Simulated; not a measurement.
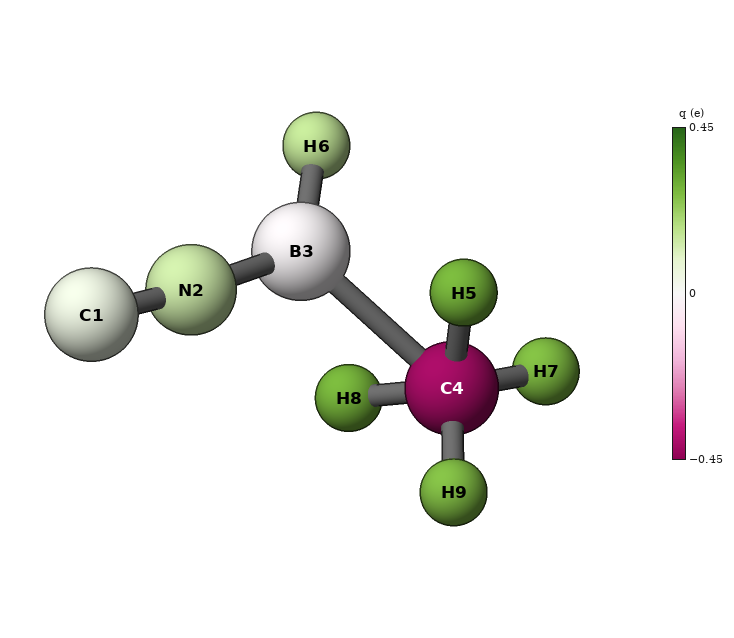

Atoms are coloured by their Mulliken charges. The species has charge +1 and is a spin singlet. The computed structure is the end point of a PBE0-D4/def2-TZVP optimisation. No frequency run is at hand to confirm it as a minimum. Method: RKS PBE0-D4/def2-TZVP.

Question: Which atom carries the highest charge (most positive or least negative)?

Answer: H5, H8 (0.28 e).

Question: And the lowest?

Answer: C4 (−0.40 e).

List the Mulliken charges.

```tsv
atom	value (e)
C1	0.04
N2	0.14
B3	−0.01
C4	−0.40
H5	0.28
H6	0.16
H7	0.26
H8	0.28
H9	0.26
```

Mulliken values depend strongly on the basis set and can even reverse the polarity of a bond.

Timing: a run of the PBE0-D4/def2-TZVP calculation behind this (9 atoms in its input) took 35 s (wall time) on 2 threads of Intel Xeon Platinum 8175M. The host was shared, so the time is rough. The program was a development build.
